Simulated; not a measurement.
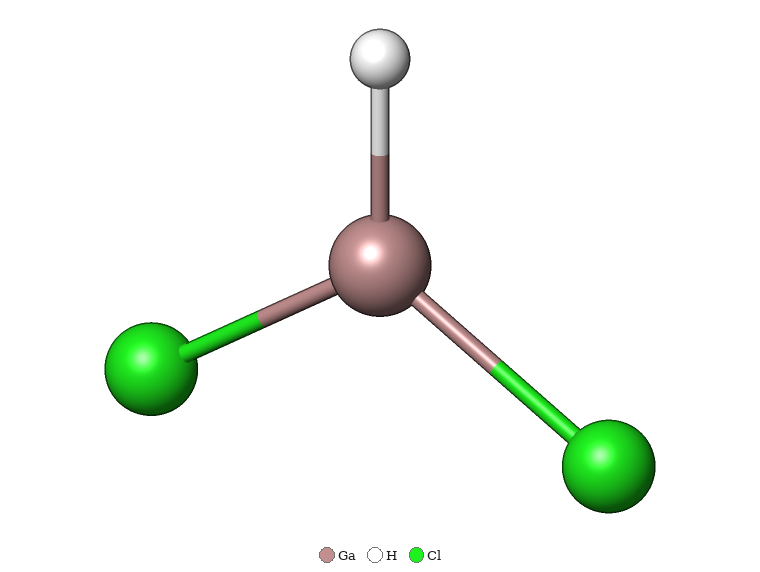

Sticks follow a distance rule. Harmonic vibrations computed with RKS PBE0-D4/def2-TZVP at a stationary point of the same level.

Q: Is this a minimum or a saddle point?

A: A minimum: no imaginary frequency, and the lowest mode lies at 134 cm⁻¹.

Q: List the wavenumbers.

A: 6 modes: 134, 415, 444, 445, 603, 2065 cm⁻¹.

Time and hardware: the PBE0-D4/def2-TZVP vibrational analysis behind this (4 atoms in its input) took 11 s of wall time on 4 threads of AMD EPYC 7R13. The host was shared with other jobs. The program was a development build.
